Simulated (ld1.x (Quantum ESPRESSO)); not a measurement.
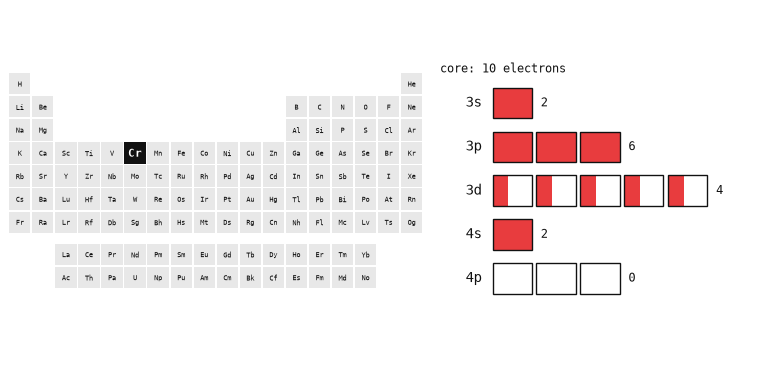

Left, the place of chromium in the periodic table; right, the valence shells of the reference configuration: a box for each of the 2l + 1 orbitals, shaded by the share of the shell that is filled, with the electron count at the right.

Run report: Cr, pseudopotential generation (part 1 of 2)

- system: chromium (Cr, Z = 24), core [Ne], reference valence 3s2 3p6 3d4 4s2 4p0, valence charge 14.
- method: TM potential, LDA (PZ), scalar-relativistic, made with ld1.x (Quantum ESPRESSO) 7.5

**Input**
```
 &input
   title='Cr', zed=24., rel=1, dft='PZ', iswitch=3,
   config='[Ar] 3d4 4s2 4p0',
   nld=3, rlderiv=2.30, eminld=-8.0, emaxld=5.0, deld=0.04
 /
 &inputp
   pseudotype=2, tm=.true., lloc=2,
   nlcc=.false.,
   file_pseudopw='Cr.UPF', file_wfcaegen='ae.wfc', file_wfcncgen='nc.wfc', file_beta='beta', file_chi='chi'
 /
3
3S  1  0   2.00   0.00  0.90  0.90  0.0
3P  2  1   6.00   0.00  1.15  1.15  0.0
3D  3  2   4.00   0.00  2.10  2.10  0.0
 &test
   configts(1)='3s2 3p6 3d4 4s2 4p0'
 /
```

**Input of the test run**
```
 &input
   title='Cr', zed=24., rel=1, dft='PZ', iswitch=2,
   config='[Ar] 3d4 4s2 4p0'
 /
 &test
   file_pseudo='Cr.UPF', nconf=10,
   configts(1)='3s2 3p6 3d4 4s2 4p0',
   configts(2)='3s2 3p6 3d5 4s1 4p0',
   configts(3)='3s2 3p6 3d5 4s0 4p0',
   configts(4)='3s2 3p6 3d4 4s0 4p0',
   configts(5)='3s2 3p6 3d5 4s0.5 4p0',
   configts(6)='3s2 3p6 3d6 4s0 4p0',
   configts(7)='3s2 3p6 3d5 4s0 4p1',
   configts(8)='3s2 3p6 3d4 4s1 4p0',
   configts(9)='3s2 3p6 3d4 4s2 4p0', lsdts(9)=1,
   configts(10)='3s2 3p6 3d5 4s1 4p0', lsdts(10)=1
 /
```

Launched with:
```bash
ld1.x < Cr.in > Cr.out
```

**The program's output**
```
     Program LD1 v.7.5
     --------------------------- All-electron run ----------------------------

     Cr
     scalar relativistic calculation

     atomic number is 24.00
     dft =PZ   lsd =0 sic =0 latt =0  beta=0.20 tr2=1.0E-14
     Exchange-correlation= PZ
                           (   1   1   0   0   0   0   0)
     mesh =1183 r(mesh) =  99.18097 a.u. xmin = -7.00 dx = 0.01250
     1 Ry =  13.60569312 eV, c = 137.03599908

     n l     nl                  e(Ry)          e(Ha)          e(eV)
     1 0     1S 1( 2.00)      -431.4835      -215.7418     -5870.6326
     2 0     2S 1( 2.00)       -49.2415       -24.6207      -669.9646
     2 1     2P 1( 6.00)       -41.5075       -20.7538      -564.7384
     3 0     3S 1( 2.00)        -5.6977        -2.8489       -77.5213
     3 1     3P 1( 6.00)        -3.6141        -1.8070       -49.1717
     3 2     3D 1( 4.00)        -0.4572        -0.2286        -6.2211
     4 0     4S 1( 2.00)        -0.3733        -0.1867        -5.0793
     4 1     4P 1( 0.00)        -0.1108        -0.0554        -1.5070

     final scf error:  2.4E-15 reached in  30 iterations

     Etot =   -2096.959256 Ry,   -1048.479628 Ha,  -28530.584135 eV

     Ekin =    2117.144267 Ry,    1058.572133 Ha,   28805.215190 eV
     Encl =   -5002.200333 Ry,   -2501.100167 Ha,  -68058.402672 eV
     Eh   =     880.796482 Ry,     440.398241 Ha,   11983.846642 eV
     Exc  =     -92.699672 Ry,     -46.349836 Ha,   -1261.243295 eV

     normalization and overlap integrals

     s(1S/1S) =  1.000000  <r> =   0.0637  <r2> =    0.0055  r(max) =   0.0417
     s(2S/2S) =  1.000000  <r> =   0.2939  <r2> =    0.1021  r(max) =   0.2428
     s(2P/2P) =  1.000000  <r> =   0.2603  <r2> =    0.0834  r(max) =   0.1988
     s(3S/3S) =  1.000000  <r> =   0.8989  <r2> =    0.9337  r(max) =   0.7764
     s(3P/3P) =  1.000000  <r> =   0.9580  <r2> =    1.0840  r(max) =   0.7961
     s(3D/3D) =  1.000000  <r> =   1.3219  <r2> =    2.3672  r(max) =   0.8162
     s(4S/4S) =  1.000000  <r> =   3.1863  <r2> =   11.7709  r(max) =   2.6103
     s(4P/4P) =  1.000000  <r> =   4.4979  <r2> =   24.0441  r(max) =   3.4797

     ------------------------ End of All-electron run ------------------------

     --------------------- Generating NC pseudopotential ---------------------

      Generating local pot.: lloc=2, matching radius rcloc =   2.1000

      Wfc   3S  rcut= 0.902  Using Troullier-Martins method

      Wfc   3P  rcut= 1.158  Using Troullier-Martins method

     ------------------- End of pseudopotential generation -------------------

     --------------------------- All-electron run ----------------------------

     Cr
     scalar relativistic calculation

     atomic number is 24.00
     dft =PZ   lsd =0 sic =0 latt =0  beta=0.20 tr2=1.0E-14
     Exchange-correlation= PZ
                           (   1   1   0   0   0   0   0)
     mesh =1183 r(mesh) =  99.18097 a.u. xmin = -7.00 dx = 0.01250
     1 Ry =  13.60569312 eV, c = 137.03599908

     n l     nl                  e(Ry)          e(Ha)          e(eV)
     1 0     1S 1( 2.00)      -431.4835      -215.7418     -5870.6326
     2 0     2S 1( 2.00)       -49.2415       -24.6207      -669.9646
     2 1     2P 1( 6.00)       -41.5075       -20.7538      -564.7384
     3 0     3S 1( 2.00)        -5.6977        -2.8489       -77.5213
     3 1     3P 1( 6.00)        -3.6141        -1.8070       -49.1717
     3 2     3D 1( 4.00)        -0.4572        -0.2286        -6.2211
     4 0     4S 1( 2.00)        -0.3733        -0.1867        -5.0793
     4 1     4P 1( 0.00)        -0.1108        -0.0554        -1.5070

     final scf error:  2.4E-15 reached in  30 iterations

     Etot =   -2096.959256 Ry,   -1048.479628 Ha,  -28530.584135 eV

     Ekin =    2117.144267 Ry,    1058.572133 Ha,   28805.215190 eV
     Encl =   -5002.200333 Ry,   -2501.100167 Ha,  -68058.402672 eV
     Eh   =     880.796482 Ry,     440.398241 Ha,   11983.846642 eV
     Exc  =     -92.699672 Ry,     -46.349836 Ha,   -1261.243295 eV

     normalization and overlap integrals

     s(1S/1S) =  1.000000  <r> =   0.0637  <r2> =    0.0055  r(max) =   0.0417
     s(2S/2S) =  1.000000  <r> =   0.2939  <r2> =    0.1021  r(max) =   0.2428
     s(2P/2P) =  1.000000  <r> =   0.2603  <r2> =    0.0834  r(max) =   0.1988
     s(3S/3S) =  1.000000  <r> =   0.8989  <r2> =    0.9337  r(max) =   0.7764
     s(3P/3P) =  1.000000  <r> =   0.9580  <r2> =    1.0840  r(max) =   0.7961
     s(3D/3D) =  1.000000  <r> =   1.3219  <r2> =    2.3672  r(max) =   0.8162
     s(4S/4S) =  1.000000  <r> =   3.1863  <r2> =   11.7709  r(max) =   2.6103
     s(4P/4P) =  1.000000  <r> =   4.4979  <r2> =   24.0441  r(max) =   3.4797

     ------------------------ End of All-electron run ------------------------

     Computing logarithmic derivative in   2.28923

       Warning: n=1, l=0 expected 0 nodes, found 1
       Setting wfc to zero for this iteration
       (This warning will only be printed once per wavefunction)

       Warning: n=2, l=1 expected 0 nodes, found 1
       Setting wfc to zero for this iteration
       (This warning will only be printed once per wavefunction)

     Computing logarithmic derivative in   2.28923
     Computing the partial wave expansion
     R is outside the sphere for l=    0 j= 0.00
     R is outside the sphere for l=    1 j= 0.00
       no projector for channel:   2

     ---------------------- Testing the pseudopotential ----------------------

     Cr
     scalar relativistic calculation

     atomic number is 24.00   valence charge is 14.00
     dft =PZ   lsd =0 sic =0 latt =0  beta=0.20 tr2=1.0E-14
     mesh =1183 r(mesh) =  99.18097 xmin = -7.00 dx = 0.01250

     n l     nl             e AE (Ry)        e PS (Ry)    De AE-PS (Ry)
     1 0     3S   1( 2.00)       -5.69771       -5.69784        0.00013
     2 1     3P   1( 6.00)       -3.61405       -3.61409        0.00004
     3 2     3D   1( 4.00)       -0.45724       -0.45724        0.00000
     2 0     4S   1( 2.00)       -0.37333       -0.35021       -0.02312  !
     3 1     4P   1( 0.00)       -0.11076       -0.09196       -0.01880  !

     eps = 1.8E-15  iter = 16

     Etot =   -2096.959256 Ry,   -1048.479628 Ha,  -28530.584135 eV
     Etotps =  -169.979693 Ry,     -84.989847 Ha,   -2312.691545 eV

     Ekin =      74.039894 Ry,      37.019947 Ha,    1007.364081 eV
     Encl =    -391.578032 Ry,    -195.789016 Ha,   -5327.690537 eV
     Ehrt =     140.203672 Ry,      70.101836 Ha,    1907.568135 eV
     Ecxc =     -18.609875 Ry,      -9.304938 Ha,    -253.200249 eV
     Epseu=      25.964647 Ry,      12.982324 Ha,     353.267025 eV

     ---------------------- End of pseudopotential test ----------------------
```

**Output of the test run (extracts)**
```
     ---------------------- Testing the pseudopotential ----------------------

     Cr
     scalar relativistic calculation

     atomic number is 24.00   valence charge is 14.00
     dft =PZ   lsd =0 sic =0 latt =0  beta=0.20 tr2=1.0E-14
     mesh =1183 r(mesh) =  99.18097 xmin = -7.00 dx = 0.01250

     n l     nl             e AE (Ry)        e PS (Ry)    De AE-PS (Ry)
     1 0     3S   1( 2.00)       -5.69771       -5.69784        0.00013
     2 1     3P   1( 6.00)       -3.61405       -3.61409        0.00004
     3 2     3D   1( 4.00)       -0.45724       -0.45724        0.00000
     2 0     4S   1( 2.00)       -0.37333       -0.35021       -0.02312  !
     3 1     4P   1( 0.00)       -0.11076       -0.09196       -0.01880  !

     eps = 2.3E-15  iter = 16

     Etot =   -2096.959256 Ry,   -1048.479628 Ha,  -28530.584135 eV
     Etotps =  -169.979693 Ry,     -84.989847 Ha,   -2312.691544 eV

     Ekin =      74.039894 Ry,      37.019947 Ha,    1007.364083 eV
     Encl =    -391.578032 Ry,    -195.789016 Ha,   -5327.690537 eV
     Ehrt =     140.203672 Ry,      70.101836 Ha,    1907.568135 eV
     Ecxc =     -18.609875 Ry,      -9.304938 Ha,    -253.200249 eV
     Epseu=      25.964647 Ry,      12.982324 Ha,     353.267025 eV

     ---------------------- End of pseudopotential test ----------------------

     ---------------------- Testing the pseudopotential ----------------------

     Cr
     scalar relativistic calculation

     atomic number is 24.00   valence charge is 14.00
     dft =PZ   lsd =0 sic =0 latt =0  beta=0.20 tr2=1.0E-14
     mesh =1183 r(mesh) =  99.18097 xmin = -7.00 dx = 0.01250

     n l     nl             e AE (Ry)        e PS (Ry)    De AE-PS (Ry)
     1 0     3S   1( 2.00)       -5.40654       -5.40529       -0.00125
     2 1     3P   1( 6.00)       -3.33304       -3.33040       -0.00264
     3 2     3D   1( 5.00)       -0.23010       -0.22906       -0.00104
     2 0     4S   1( 1.00)       -0.30859       -0.28161       -0.02697  !
     3 1     4P   1( 0.00)       -0.07955       -0.06522       -0.01432  !

     eps = 4.1E-15  iter = 26

     Etot =   -2096.955018 Ry,   -1048.477509 Ha,  -28530.526465 eV
     Etotps =  -170.001793 Ry,     -85.000897 Ha,   -2312.992231 eV
     dEtot_ae =       0.004239 Ry
     dEtot_ps =      -0.022100 Ry,   Delta E=       0.026339 Ry

     Ekin =      76.439570 Ry,      38.219785 Ha,    1040.013331 eV
     Encl =    -396.296748 Ry,    -198.148374 Ha,   -5391.891942 eV
     Ehrt =     143.741994 Ry,      71.870997 Ha,    1955.709465 eV
     Ecxc =     -19.006760 Ry,      -9.503380 Ha,    -258.600149 eV
     Epseu=      25.120151 Ry,      12.560075 Ha,     341.777064 eV

     ---------------------- End of pseudopotential test ----------------------

     ---------------------- Testing the pseudopotential ----------------------

     Cr
     scalar relativistic calculation

     atomic number is 24.00   valence charge is 14.00
     dft =PZ   lsd =0 sic =0 latt =0  beta=0.20 tr2=1.0E-14
     mesh =1183 r(mesh) =  99.18097 xmin = -7.00 dx = 0.01250

     n l     nl             e AE (Ry)        e PS (Ry)    De AE-PS (Ry)
     1 0     3S   1( 2.00)       -5.92655       -5.92084       -0.00571  !
     2 1     3P   1( 6.00)       -3.85563       -3.84752       -0.00811  !
     3 2     3D   1( 5.00)       -0.74693       -0.73937       -0.00756  !
     2 0     4S   1( 0.00)       -0.74880       -0.70686       -0.04193  !
     3 1     4P   1( 0.00)       -0.44851       -0.41046       -0.03805  !

     eps = 8.6E-15  iter = 17

     Etot =   -2096.430209 Ry,   -1048.215105 Ha,  -28523.386080 eV
     Etotps =  -169.511426 Ry,     -84.755713 Ha,   -2306.320441 eV
     dEtot_ae =       0.529047 Ry
     dEtot_ps =       0.468267 Ry,   Delta E=       0.060780 Ry

     Ekin =      77.088549 Ry,      38.544274 Ha,    1048.843136 eV
     Encl =    -389.310270 Ry,    -194.655135 Ha,   -5296.836060 eV
     Ehrt =     136.779997 Ry,      68.389998 Ha,    1860.986664 eV
     Ecxc =     -18.774455 Ry,      -9.387227 Ha,    -255.439469 eV
     Epseu=      24.704753 Ry,      12.352376 Ha,     336.125287 eV

     ---------------------- End of pseudopotential test ----------------------

     ---------------------- Testing the pseudopotential ----------------------

     Cr
     scalar relativistic calculation

     atomic number is 24.00   valence charge is 14.00
     dft =PZ   lsd =0 sic =0 latt =0  beta=0.20 tr2=1.0E-14
     mesh =1183 r(mesh) =  99.18097 xmin = -7.00 dx = 0.01250

     n l     nl             e AE (Ry)        e PS (Ry)    De AE-PS (Ry)
     1 0     3S   1( 2.00)       -6.96656       -6.98585        0.01930  !
     2 1     3P   1( 6.00)       -4.88315       -4.89988        0.01673  !
     3 2     3D   1( 4.00)       -1.70088       -1.70848        0.00759  !
     2 0     4S   1( 0.00)       -1.37919       -1.35043       -0.02876  !
     3 1     4P   1( 0.00)       -0.98866       -0.92591       -0.06275  !

     eps = 5.6E-15  iter = 14

     Etot =   -2095.229013 Ry,   -1047.614506 Ha,  -28507.042973 eV
     Etotps =  -168.309637 Ry,     -84.154819 Ha,   -2289.969271 eV
     dEtot_ae =       1.730243 Ry
     dEtot_ps =       1.670056 Ry,   Delta E=       0.060187 Ry

     Ekin =      74.449952 Ry,      37.224976 Ha,    1012.943202 eV
     Encl =    -373.671006 Ry,    -186.835503 Ha,   -5084.053034 eV
     Ehrt =     123.718014 Ry,      61.859007 Ha,    1683.269332 eV
     Ecxc =     -17.876022 Ry,      -8.938011 Ha,    -243.215671 eV
     Epseu=      25.069425 Ry,      12.534712 Ha,     341.086900 eV

     ---------------------- End of pseudopotential test ----------------------

     ---------------------- Testing the pseudopotential ----------------------

     Cr
     scalar relativistic calculation

     atomic number is 24.00   valence charge is 14.00
     dft =PZ   lsd =0 sic =0 latt =0  beta=0.20 tr2=1.0E-14
     mesh =1183 r(mesh) =  99.18097 xmin = -7.00 dx = 0.01250

     n l     nl             e AE (Ry)        e PS (Ry)    De AE-PS (Ry)
     1 0     3S   1( 2.00)       -5.65280       -5.64788       -0.00493
     2 1     3P   1( 6.00)       -3.58061       -3.57385       -0.00676  !
     3 2     3D   1( 5.00)       -0.47606       -0.47067       -0.00538  !
     2 0     4S   1( 0.50)       -0.52289       -0.48835       -0.03454  !
     3 1     4P   1( 0.00)       -0.25722       -0.23189       -0.02533  !

     eps = 3.4E-15  iter = 20

     Etot =   -2096.747878 Ry,   -1048.373939 Ha,  -28527.708181 eV
     Etotps =  -169.810024 Ry,     -84.905012 Ha,   -2310.383072 eV
     dEtot_ae =       0.211379 Ry
     dEtot_ps =       0.169670 Ry,   Delta E=       0.041709 Ry

     Ekin =      76.748746 Ry,      38.374373 Ha,    1044.219890 eV
     Encl =    -393.009862 Ry,    -196.504931 Ha,   -5347.171583 eV
     Ehrt =     140.400226 Ry,      70.200113 Ha,    1910.242392 eV
     Ecxc =     -18.892150 Ry,      -9.446075 Ha,    -257.040798 eV
     Epseu=      24.943016 Ry,      12.471508 Ha,     339.367027 eV

     ---------------------- End of pseudopotential test ----------------------

     ---------------------- Testing the pseudopotential ----------------------

     Cr
     scalar relativistic calculation

     atomic number is 24.00   valence charge is 14.00
     dft =PZ   lsd =0 sic =0 latt =0  beta=0.20 tr2=1.0E-14
     mesh =1183 r(mesh) =  99.18097 xmin = -7.00 dx = 0.01250

     n l     nl             e AE (Ry)        e PS (Ry)    De AE-PS (Ry)
     1 0     3S   1( 2.00)       -5.24064       -7.67118        2.43055  !
     2 1     3P   1( 6.00)       -3.17306       -4.12577        0.95271  !
     3 2     3D   1( 6.00)       -0.11077       -0.00000       -0.11077  !
     2 0     4S   1( 0.00)       -0.27508       -0.27508        0.00000
     3 1     4P   1( 0.00)       -0.06862       -0.06862        0.00000

     eps = 7.5E-15  iter = 53

     Etot =   -2096.828252 Ry,   -1048.414126 Ha,  -28528.801727 eV
     Etotps =   -51.492380 Ry,     -25.746190 Ha,    -700.589519 eV
     dEtot_ae =       0.131005 Ry
     dEtot_ps =     118.487313 Ry,   Delta E=    -118.356309 Ry

     Ekin =      29.153854 Ry,      14.576927 Ha,     396.658390 eV
     Encl =     -89.600806 Ry,     -44.800403 Ha,   -1219.081065 eV
     Ehrt =      12.464597 Ry,       6.232299 Ha,     169.589483 eV
     Ecxc =      -3.510025 Ry,      -1.755013 Ha,     -47.756326 eV

     ---------------------- End of pseudopotential test ----------------------

     ---------------------- Testing the pseudopotential ----------------------

     Cr
     scalar relativistic calculation

     atomic number is 24.00   valence charge is 14.00
     dft =PZ   lsd =0 sic =0 latt =0  beta=0.20 tr2=1.0E-14
     mesh =1183 r(mesh) =  99.18097 xmin = -7.00 dx = 0.01250

     n l     nl             e AE (Ry)        e PS (Ry)    De AE-PS (Ry)
     1 0     3S   1( 2.00)       -5.50935       -5.52520        0.01585  !
     2 1     3P   1( 6.00)       -3.43681       -3.45063        0.01382  !
     3 2     3D   1( 5.00)       -0.32981       -0.34263        0.01282  !
     2 0     4S   1( 0.00)       -0.37890       -0.35761       -0.02129  !
     3 1     4P   1( 1.00)       -0.13573       -0.12384       -0.01189  !

     eps = 7.5E-15  iter = 25

     Etot =   -2096.719564 Ry,   -1048.359782 Ha,  -28527.322957 eV
     Etotps =  -169.777618 Ry,     -84.888809 Ha,   -2309.942169 eV
     dEtot_ae =       0.239692 Ry
     dEtot_ps =       0.202075 Ry,   Delta E=       0.037617 Ry

     Ekin =      76.970793 Ry,      38.485397 Ha,    1047.240991 eV
     Encl =    -394.726076 Ry,    -197.363038 Ha,   -5370.521863 eV
     Ehrt =     142.125557 Ry,      71.062778 Ha,    1933.716711 eV
     Ecxc =     -18.934807 Ry,      -9.467403 Ha,    -257.621170 eV
     Epseu=      24.786915 Ry,      12.393458 Ha,     337.243162 eV

     ---------------------- End of pseudopotential test ----------------------

     ---------------------- Testing the pseudopotential ----------------------

     Cr
     scalar relativistic calculation

     atomic number is 24.00   valence charge is 14.00
     dft =PZ   lsd =0 sic =0 latt =0  beta=0.20 tr2=1.0E-14
     mesh =1183 r(mesh) =  99.18097 xmin = -7.00 dx = 0.01250

     n l     nl             e AE (Ry)        e PS (Ry)    De AE-PS (Ry)
     1 0     3S   1( 2.00)       -6.28527       -6.28299       -0.00228
     2 1     3P   1( 6.00)       -4.20211       -4.19894       -0.00317
     3 2     3D   1( 4.00)       -1.03630       -1.03095       -0.00535  !
     2 0     4S   1( 1.00)       -0.85878       -0.82666       -0.03212  !
     3 1     4P   1( 0.00)       -0.53074       -0.48978       -0.04096  !

     eps = 4.3E-15  iter = 17

     Etot =   -2096.348518 Ry,   -1048.174259 Ha,  -28522.274608 eV
     Etotps =  -169.397095 Ry,     -84.698547 Ha,   -2304.764890 eV
     dEtot_ae =       0.610739 Ry
     dEtot_ps =       0.582598 Ry,   Delta E=       0.028141 Ry

     Ekin =      74.267316 Ry,      37.133658 Ha,    1010.458313 eV
     Encl =    -383.471902 Ry,    -191.735951 Ha,   -5217.401017 eV
     Ehrt =     132.415083 Ry,      66.207542 Ha,    1801.598988 eV
     Ecxc =     -18.257949 Ry,      -9.128974 Ha,    -248.412049 eV
     Epseu=      25.650356 Ry,      12.825178 Ha,     348.990876 eV

     ---------------------- End of pseudopotential test ----------------------
```

(Continued in part 2.) Outcome of the run: generated; the pseudo-atom misses its reference levels by up to 0.31 eV (4s, which has no pseudo-wave of its own); ld1.x warns of wrong node counts.

The run behind this took 2.3 s of wall time on one thread (processor not recorded).
